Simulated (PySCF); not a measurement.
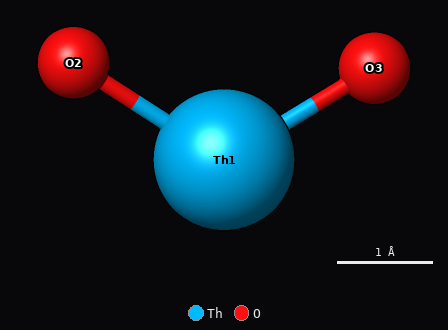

**Figure 1.** The structure (ball-and-stick view, seen at a tilt; atoms are numbered from 1 in the order of the input). Sticks mark near contacts. Bond lengths as drawn: O–Th 1.91 Å.

Single-point calculation of ThO2

The run: single-point calculation of ThO2 (Th(O)2). Method and program: RKS B3LYP, Th Stuttgart RSC 1997 with ECP60, O def2-SVP; non-relativistic Hamiltonian with a scalar-relativistic core potential; density fitting (PySCF 2.14.0).

It belongs to a series of runs on one base structure; here: singlet excitations, Tamm-Dancoff B3LYP.

### Output
```
init E= -558.165107453055
  HOMO = -0.238452628734244  LUMO = -0.0921459684815247  gap/eV = 3.98121
cycle= 1 E= -558.159872293292  delta_E= 0.00524  |g|= 0.201  |ddm|= 2.32
  HOMO = -0.21686823761379  LUMO = -0.108743295220268  gap/eV = 2.94223
cycle= 2 E= -558.07945077098  delta_E= 0.0804  |g|= 0.687  |ddm|= 0.598
  HOMO = -0.236988602104102  LUMO = -0.0988720154502687  gap/eV = 3.75834
cycle= 3 E= -558.168006698601  delta_E= -0.0886  |g|= 0.018  |ddm|=  0.5
  HOMO = -0.235144483393448  LUMO = -0.0981752654726371  gap/eV = 3.72712
cycle= 4 E= -558.168054161799  delta_E= -4.75e-05  |g|= 0.00801  |ddm|= 0.0466
  HOMO = -0.235469551379897  LUMO = -0.0980328622071198  gap/eV = 3.73984
cycle= 5 E= -558.168064089862  delta_E= -9.93e-06  |g|= 0.000927  |ddm|= 0.0173
  HOMO = -0.235596907717071  LUMO = -0.0980876701652136  gap/eV = 3.74182
cycle= 6 E= -558.168064242538  delta_E= -1.53e-07  |g|= 0.000298  |ddm|= 0.0013
  HOMO = -0.235605382544716  LUMO = -0.0980951344363312  gap/eV = 3.74184
cycle= 7 E= -558.168064257996  delta_E= -1.55e-08  |g|= 8.32e-05  |ddm|= 0.00126
  HOMO = -0.235607114235741  LUMO = -0.09809640990348  gap/eV = 3.74186
cycle= 8 E= -558.168064258561  delta_E= -5.65e-10  |g|= 6.38e-05  |ddm|= 9.72e-05
  HOMO = -0.235606904402783  LUMO = -0.0980985084328871  gap/eV = 3.74179
```

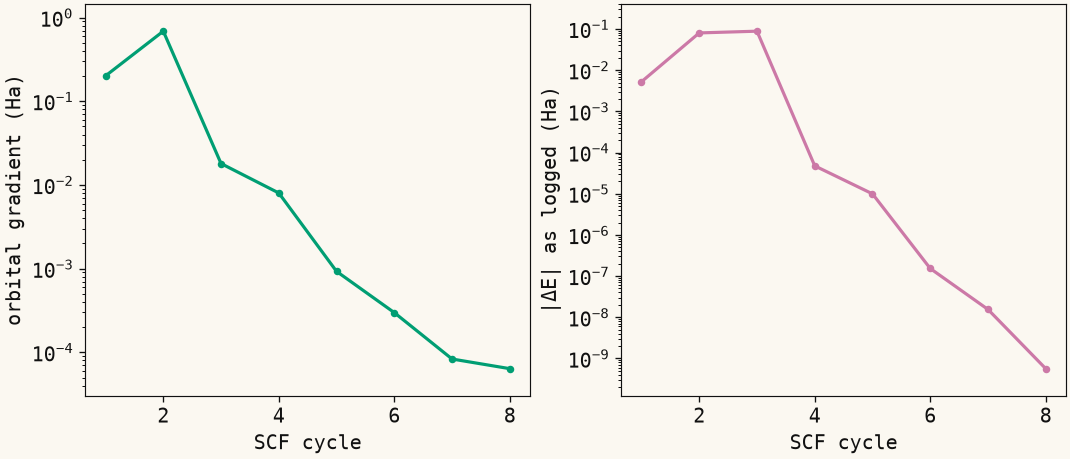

**Figure 2.** Convergence of the self-consistent field: orbital gradient and size of the energy change against the SCF cycle. The residual comes down, with one marked jump up, by a factor of about 3, at step 2.

```
Extra cycle  E= -558.16806425356  delta_E= 5e-09  |g|= 0.000172  |ddm|= 0.0002
converged SCF energy = -558.16806425356
```

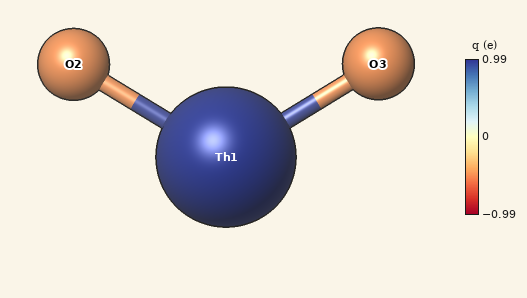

**Figure 3.** Mulliken charges, as the colour of each atom (ball-and-stick view, seen on its broad side; atoms are numbered from 1 in the order of the input). By element: Th +0.94 and O −0.47 e.

The run was set up as follows.

### The input
```python
mol = gto.M(atom='''
Th     0.05502     0.50471     0.00000
O     -0.05274    -0.48375     1.62765
O     -0.05274    -0.48375    -1.62765''',
    basis={'Th': 'Stuttgart RSC 1997', 'O': 'def2-SVP'},
    ecp={'Th': 'Stuttgart RSC 1997'},
    charge=0, spin=0)
mf = dft.RKS(mol, xc='B3LYP')
mf.grids.atom_grid = (50, 194)  # f atoms: at least (60, 302), unpruned
mf = mf.density_fit()  # Th AutoAux, O def2-universal-JKFIT
mf.conv_tol = 1e-08; mf.max_cycle = 55
mf.kernel(dm0)
```

The script is an equivalent of the set-up of the self-consistent field. The run itself was carried out by a driver, which started from the orbitals of the step before it where there was one and computed the further properties.

Run as:
```bash
OMP_NUM_THREADS=2 python <driver script>
```

### Summary

| quantity | value |
| --- | --- |
| outcome | converged |
| total energy | −558.168064 hartree |
| HOMO | −6.41 eV |
| LUMO | −2.67 eV |
| dipole moment | 7.00 D |
| hardware | 2 threads of AMD EPYC (Zen 4), 64 GiB of memory available, shared host |
| wall time | 21 s (CPU time 43 s) |
| peak memory | 2 GiB |
